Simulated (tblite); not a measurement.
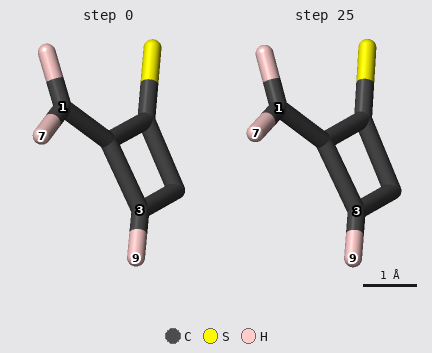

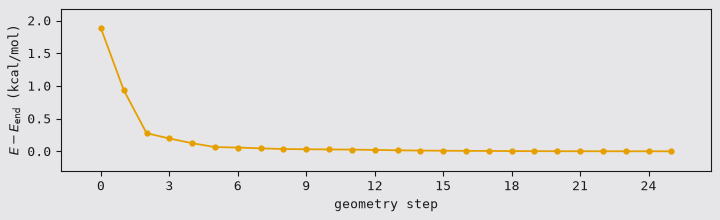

First and last geometry of a relaxation of C5H3S (multiplicity 2), with the history of the run. Style: stick. Shown from a free direction.

These are results of tblite 0.8.0, GFN2-xTB geometry optimisation, gas phase, not measurements. 

**Read the history and describe the run.**

It converged. An H atom moves most after the best rigid fit: 0.068 Å. Largest moves by element: H 0.068 Å, S 0.030 Å, C 0.029 Å. Some distances before and after: C–C 1.459 → 1.501 Å, C–S 1.632 → 1.599 Å, C–C 1.446 → 1.469 Å, C–H 1.097 → 1.077 Å. Among the angles between lasting bonds that change: C–C–H 117.9° → 121.3°. After 25 geometry steps the energy has fallen by 1.88 kcal/mol. Cost: 0.08 s on 1 thread of Arm Neoverse V2, on a shared host.
